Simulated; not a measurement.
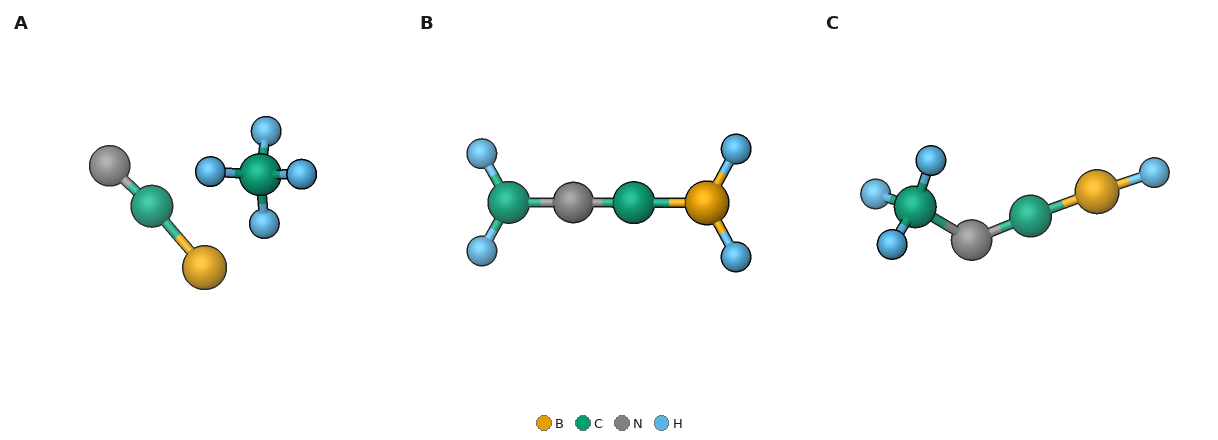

3 stationary structures of one formula. Geometries: PBE0-D4/def2-TZVP. Electronic energies: RHF-CCSD(T) (frozen core)/def2-TZVPP, without zero-point energy. No frequency run is at hand to confirm each as a minimum. Each is one conformer, not always the lowest.

Question: Which structure is the most stable?

Answer: B is lowest (C2v); C lies 26.3 kcal/mol above it (Cs), A lies 37.0 kcal/mol above it (Cs).

Timing: 3 timed runs behind this (CCSD(T)/def2-TZVPP; inputs of 8 atoms) needed 41 to 42 s of wall time each, on 2 threads of Arm Neoverse V1. The hosts were shared, and the program was a development build.
